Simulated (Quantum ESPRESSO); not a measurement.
# Be2Al (hypothetical, Fm-3m): phonons against volume

Which modes of Be2Al (hypothetical) drive its thermal expansion? The crystal structure is hypothetical: it was made by swapping elements on a known structure type.

Method: DFT PBEsol, scalar-relativistic, plane waves, GBRV ultrasoft pseudopotentials, in Quantum ESPRESSO 7.5.

## (1) The structure

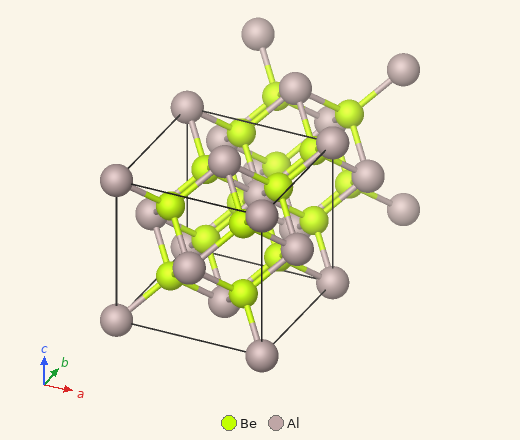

The cell as given, from a free direction (beryllium green, aluminium light grey). 1×2×1 cells are drawn. This picture shows the conventional cell, with its axes. Some periodic images of atoms are drawn too.

## (2) A first coarse run

Before spending time, one coarse run tells the gap and the pressure of the starting cell.

File probe.in:

```
&CONTROL
  calculation = 'scf'
  prefix      = 'x'
  outdir      = './tmp'
  pseudo_dir  = './pseudo'
  tprnfor     = .true.
  tstress     = .true.
  verbosity   = 'high'
/
&SYSTEM
  ibrav       = 0
  nat         = 3
  ntyp        = 2
  ecutwfc     = 45.0
  ecutrho     = 270.0
  occupations = 'smearing'
  smearing    = 'gaussian'
  degauss     = 0.01
/
&ELECTRONS
  conv_thr         = 1.0d-07
  mixing_beta      = 0.7
  electron_maxstep = 100
/
ATOMIC_SPECIES
 Be      9.0122  Be.upf
 Al     26.9815  Al.upf
CELL_PARAMETERS angstrom
     0.000000000    2.601190000    2.601190000
     2.601190000    0.000000000    2.601190000
     2.601190000    2.601190000    0.000000000
ATOMIC_POSITIONS crystal
 Be     0.250000000   0.250000000   0.250000000
 Be     0.750000000   0.750000000   0.750000000
 Al     0.000000000   0.000000000   0.000000000
K_POINTS automatic
 6 6 6 0 0 0
```

Launch:

```console
OMP_NUM_THREADS=1 mpirun -n 8 pw.x -nk 8 -in probe.in > probe.out
```

Output:

```text
Program PWSCF v.7.5

     This program is part of the open-source Quantum ESPRESSO suite
     for quantum simulation of materials; please cite
         "P. Giannozzi et al., J. Phys.:Condens. Matter 21 395502 (2009);
         "P. Giannozzi et al., J. Phys.:Condens. Matter 29 465901 (2017);
         "P. Giannozzi et al., J. Chem. Phys. 152 154105 (2020);
     in publications or presentations arising from this work. More details at

     Message from routine setup:
     using ibrav=0 with symmetry is DISCOURAGED, use correct ibrav instead

     G-vector sticks info
     --------------------
     sticks:   dense  smooth     PW     G-vecs:    dense   smooth      PW
     Sum         913     595    187                17933     9721    1687

     Using Slab Decomposition

     bravais-lattice index     =            0
     lattice parameter (alat)  =       6.9516  a.u.
     unit-cell volume          =     237.5433 (a.u.)^3
     number of atoms/cell      =            3
     number of atomic types    =            2
     number of electrons       =        11.00
     number of Kohn-Sham states=           10
     kinetic-energy cutoff     =      45.0000  Ry
     charge density cutoff     =     270.0000  Ry
     scf convergence threshold =      1.0E-07
     mixing beta               =       0.7000
     number of iterations used =            8  plain     mixing
     Exchange-correlation= SLA  PW   PSX  PSC
                           (   1   4  10   8   0   0   0)

     celldm(1)=   6.951619  celldm(2)=   0.000000  celldm(3)=   0.000000
     celldm(4)=   0.000000  celldm(5)=   0.000000  celldm(6)=   0.000000

     crystal axes: (cart. coord. in units of alat)
               a(1) = (   0.000000   0.707107   0.707107 )
               a(2) = (   0.707107   0.000000   0.707107 )
               a(3) = (   0.707107   0.707107   0.000000 )

     reciprocal axes: (cart. coord. in units 2 pi/alat)
               b(1) = ( -0.707107  0.707107  0.707107 )
               b(2) = (  0.707107 -0.707107  0.707107 )
               b(3) = (  0.707107  0.707107 -0.707107 )

     PseudoPot. # 1 for Be read from file:
     ./pseudo/Be.upf
     Pseudo is Ultrasoft, Zval =  4.0
     Using radial grid of  769 points,  6 beta functions with:
                l(1) =   0
                l(2) =   0
                l(3) =   0
                l(4) =   1
                l(5) =   1
                l(6) =   2
     Q(r) pseudized with 10 coefficients,  rinner =    1.000   1.000   1.000
                                                       1.000   1.000

     PseudoPot. # 2 for Al read from file:
     ./pseudo/Al.upf
     Pseudo is Ultrasoft + core correction, Zval =  3.0
     Using radial grid of  893 points,  3 beta functions with:
                l(1) =   0
                l(2) =   1
                l(3) =   2
     Q(r) pseudized with  8 coefficients,  rinner =    0.900   0.900   0.900
                                                       0.900   0.900

     atomic species   valence    mass     pseudopotential
     Be                4.00     9.01220     Be( 1.00)
     Al                3.00    26.98150     Al( 1.00)

     48 Sym. Ops., with inversion, found

                                    s                        frac. trans.

      isym =  1     identity

 cryst.   s( 1) = (     1          0          0      )
                  (     0          1          0      )
                  (     0          0          1      )

 cart.    s( 1) = (  1.0000000 -0.0000000  0.0000000 )
                  ( -0.0000000  1.0000000  0.0000000 )
                  ( -0.0000000  0.0000000  1.0000000 )

      isym =  2     180 deg rotation - cart. axis [0,0,1]

 cryst.   s( 2) = (     0          1         -1      )
                  (     1          0         -1      )
                  (     0          0         -1      )

 cart.    s( 2) = ( -1.0000000  0.0000000  0.0000000 )
                  (  0.0000000 -1.0000000  0.0000000 )
                  (  0.0000000 -0.0000000  1.0000000 )

      isym =  3     180 deg rotation - cart. axis [0,1,0]

 cryst.   s( 3) = (     0         -1          1      )
                  (     0         -1          0      )
                  (     1         -1          0      )

 cart.    s( 3) = ( -1.0000000 -0.0000000 -0.0000000 )
                  (  0.0000000  1.0000000 -0.0000000 )
                  (  0.0000000  0.0000000 -1.0000000 )

      isym =  4     180 deg rotation - cart. axis [1,0,0]

 cryst.   s( 4) = (    -1          0          0      )
                  (    -1          0          1      )
                  (    -1          1          0      )

 cart.    s( 4) = (  1.0000000  0.0000000 -0.0000000 )
                  ( -0.0000000 -1.0000000 -0.0000000 )
                  ( -0.0000000 -0.0000000 -1.0000000 )

      isym =  5     180 deg rotation - cart. axis [1,1,0]

 cryst.   s( 5) = (    -1          0          1      )
[...]
cart.    s( 5) = ( -0.0000000  1.0000000 -0.0000000 )
[...]
isym =  6     180 deg rotation - cart. axis [1,-1,0]

 cryst.   s( 6) = (     0         -1          0      )
[...]
cart.    s( 6) = (  0.0000000 -1.0000000 -0.0000000 )
[...]
isym =  7      90 deg rotation - cart. axis [0,0,-1]

 cryst.   s( 7) = (     0          1          0      )
[...]
cart.    s( 7) = (  0.0000000  1.0000000  0.0000000 )
[...]
isym =  8      90 deg rotation - cart. axis [0,0,1]

 cryst.   s( 8) = (     1          0         -1      )
[...]
cart.    s( 8) = ( -0.0000000 -1.0000000  0.0000000 )
[...]
isym =  9     180 deg rotation - cart. axis [1,0,1]

 cryst.   s( 9) = (    -1          1          0      )
[...]
cart.    s( 9) = (  0.0000000  0.0000000  1.0000000 )
[...]
isym = 10     180 deg rotation - cart. axis [-1,0,1]

 cryst.   s(10) = (     0          0         -1      )
[...]
cart.    s(10) = ( -0.0000000  0.0000000 -1.0000000 )
[...]
isym = 11      90 deg rotation - cart. axis [0,1,0]

 cryst.   s(11) = (     0          0          1      )
[...]
cart.    s(11) = ( -0.0000000 -0.0000000  1.0000000 )
[...]
isym = 12      90 deg rotation - cart. axis [0,-1,0]

 cryst.   s(12) = (     1         -1          0      )
[...]
cart.    s(12) = (  0.0000000 -0.0000000 -1.0000000 )
[...]
isym = 13     180 deg rotation - cart. axis [0,1,1]

[...]
-92.3353 -92.3322  -3.0115   6.4701   6.4701   7.8864   8.5187  11.6431
    12.5498  12.5498

     occupation numbers
     1.0000   1.0000   1.0000   0.9892   0.9892   0.0000   0.0000   0.0000
     0.0000   0.0000

          k = 0.3536 0.1179-0.1179 (  1218 PWs)   bands (ev):

   -92.3348 -92.3327  -2.1124   3.9647   5.8741   6.8535   8.4339  11.8390
    12.3367  13.1838

     occupation numbers
     1.0000   1.0000   1.0000   1.0000   1.0000   0.0459   0.0000   0.0000
     0.0000   0.0000

          k =-0.2357-0.4714 0.4714 (  1213 PWs)   bands (ev):

   -92.3341 -92.3334  -0.5457   1.3041   5.5662   6.0421   8.8568  11.0526
    13.1805  14.4483

     occupation numbers
     1.0000   1.0000   1.0000   1.0000   1.0000   1.0000   0.0000   0.0000
     0.0000   0.0000

          k =-0.1179-0.3536 0.3536 (  1204 PWs)   bands (ev):

   -92.3343 -92.3332  -1.1167   2.1098   4.9264   6.9845   9.6657  10.1036
[...]
occupation numbers
     1.0000   1.0000   1.0000   1.0000   1.0000   0.0012   0.0000   0.0000
[...]
k = 0.0000-0.2357 0.2357 (  1225 PWs)   bands (ev):

[...]
occupation numbers
[...]
k = 0.4714 0.0000-0.0000 (  1218 PWs)   bands (ev):

[...]
occupation numbers
[...]
k =-0.1179-0.5893 0.5893 (  1211 PWs)   bands (ev):

[...]
occupation numbers
[...]
k =-0.0000-0.4714 0.4714 (  1196 PWs)   bands (ev):

[...]
occupation numbers
[...]
k =-0.7071 0.0000 0.0000 (  1234 PWs)   bands (ev):

   -92.3344 -92.3332   0.5846   1.6815   4.4204   4.4204   7.5311   9.0575
    15.7793  15.7793

     occupation numbers
     1.0000   1.0000   1.0000   1.0000   1.0000   1.0000   0.0000   0.0000
     0.0000   0.0000

          k =-0.2357-0.4714 0.7071 (  1216 PWs)   bands (ev):

   -92.3344 -92.3331  -0.9798   3.4315   3.7448   5.2608   9.5857  11.6720
    12.0984  14.7686

     occupation numbers
     1.0000   1.0000   1.0000   1.0000   1.0000   1.0000   0.0000   0.0000
     0.0000   0.0000

          k =-0.1179-0.3536 0.5893 (  1198 PWs)   bands (ev):

   -92.3337 -92.3337   0.4473   1.5159   3.8046   4.3307  10.6145  10.7332
    14.4508  14.9741

     occupation numbers
     1.0000   1.0000   1.0000   1.0000   1.0000   1.0000   0.0000   0.0000
     0.0000   0.0000

          k =-0.7071 0.2357 0.0000 (  1200 PWs)   bands (ev):

   -92.3340 -92.3334   0.9751   2.1003   3.2257   3.2868   9.5283  11.5134
    13.1365  16.0755

     occupation numbers
     1.0000   1.0000   1.0000   1.0000   1.0000   1.0000   0.0000   0.0000
     0.0000   0.0000

     the Fermi energy is     6.6913 ev

!    total energy              =     -62.72032315 Ry
     estimated scf accuracy    <       0.00000010 Ry
     smearing contrib. (-TS)   =      -0.00017968 Ry
     internal energy E=F+TS    =     -62.72014347 Ry

     The total energy is F=E-TS. E is the sum of the following terms:
     one-electron contribution =     -33.21509727 Ry
     hartree contribution      =      11.24819753 Ry
     xc contribution           =     -14.16980636 Ry
     ewald contribution        =     -26.58343737 Ry

     convergence has been achieved in   4 iterations

     Forces acting on atoms (cartesian axes, Ry/au):

     atom    1 type  1   force =     0.00000000   -0.00000000   -0.00000000
     atom    2 type  1   force =     0.00000000    0.00000000    0.00000000
     atom    3 type  2   force =    -0.00000000   -0.00000000    0.00000000
     The non-local contrib.  to forces
     atom    1 type  1   force =     0.00000000    0.00000000   -0.00000000
     atom    2 type  1   force =     0.00000000   -0.00000000    0.00000000
     atom    3 type  2   force =    -0.00000000   -0.00000000    0.00000000
     The ionic contribution  to forces
     atom    1 type  1   force =    -0.00000000    0.00000000   -0.00000000
     atom    2 type  1   force =    -0.00000000    0.00000000   -0.00000000
     atom    3 type  2   force =    -0.00000000   -0.00000000   -0.00000000
     The local contribution  to forces
     atom    1 type  1   force =     0.00000000    0.00000000    0.00000000
     atom    2 type  1   force =     0.00000000    0.00000000    0.00000000
     atom    3 type  2   force =     0.00000000    0.00000000   -0.00000000
     The core correction contribution to forces
     atom    1 type  1   force =     0.00000000    0.00000000    0.00000000
     atom    2 type  1   force =     0.00000000    0.00000000    0.00000000
     atom    3 type  2   force =     0.00000000   -0.00000000    0.00000000
     The Hubbard contrib.    to forces
     atom    1 type  1   force =     0.00000000    0.00000000    0.00000000
     atom    2 type  1   force =     0.00000000    0.00000000    0.00000000
     atom    3 type  2   force =     0.00000000    0.00000000    0.00000000
     The SCF correction term to forces
     atom    1 type  1   force =     0.00000000    0.00000000   -0.00000000
     atom    2 type  1   force =    -0.00000000   -0.00000000    0.00000000
     atom    3 type  2   force =     0.00000000   -0.00000000   -0.00000000

     Total force =     0.000000     Total SCF correction =     0.000000

     Computing stress (Cartesian axis) and pressure

          total   stress  (Ry/bohr**3)                   (kbar)     P=      132.77
   0.00090258  -0.00000000   0.00000000          132.77       -0.00        0.00
  -0.00000000   0.00090258  -0.00000000           -0.00      132.77       -0.00
   0.00000000  -0.00000000   0.00090258            0.00       -0.00      132.77

     kinetic stress (kbar)   3728.20      0.00      0.00
                                0.00   3728.20     -0.00
                                0.00     -0.00   3728.20

     local   stress (kbar)   2110.06     -0.00      0.00
                               -0.00   2110.06      0.00
                                0.00      0.00   2110.06

     nonloc. stress (kbar)   -195.46     -0.00      0.00
                               -0.00   -195.46      0.00
                                0.00      0.00   -195.46

     hartree stress (kbar)   2321.92      0.00      0.00
                                0.00   2321.92      0.00
                                0.00      0.00   2321.92

     exc-cor stress (kbar)   -718.43      0.00     -0.00
                                0.00   -718.43     -0.00
                               -0.00     -0.00   -718.43

     corecor stress (kbar)  -1626.01     -0.00     -0.00
                               -0.00  -1626.01      0.00
                               -0.00      0.00  -1626.01

     ewald   stress (kbar)  -5487.50      0.00      0.00
                                0.00  -5487.50      0.00
                                0.00      0.00  -5487.50

     hubbard stress (kbar)      0.00      0.00      0.00
                                0.00      0.00      0.00
                                0.00      0.00      0.00

     DFT-D   stress (kbar)      0.00      0.00      0.00
[...]
XDM     stress (kbar)      0.00      0.00      0.00
[...]
dft-nl  stress (kbar)      0.00      0.00      0.00
                                0.00      0.00      0.00
                                0.00      0.00      0.00

     TS-vdW  stress (kbar)      0.00      0.00      0.00
                                0.00      0.00      0.00
                                0.00      0.00      0.00

     MDB     stress (kbar)      0.00      0.00      0.00
                                0.00      0.00      0.00
                                0.00      0.00      0.00

     3D-RISM stress (kbar)      0.00      0.00      0.00
                                0.00      0.00      0.00
                                0.00      0.00      0.00

     Writing all to output data dir ./tmp/x.save/ :
     XML data file, charge density, pseudopotentials, collected wavefunctions

   JOB DONE.
```

It took 1.4 s on 8 MPI ranks of Arm Neoverse V2, shared host; 10 s of CPU time.

This step gave:

```
volume per atom   : 11.73 Å³
pressure          : 13.28 GPa
gap on the k-mesh : 0 eV
```

The start is under 13 GPa at this level and looks like a metal on this mesh.

(Part 1 of 6 ends here.)

[Logs are printed without paths, hosts, clocks, repeated set-up lines and the standing remarks that a program may print on its own settings, such as how far it seeks lower states.]

[Hosts, paths, dates, database ids (printed as entryN), source tags and the programs' standing remarks are cut or masked in the printed files.]

[A step with changed settings may run another functional than the one named; its input shows which.]

[Of the runs on displaced cells, only some may be shown.]
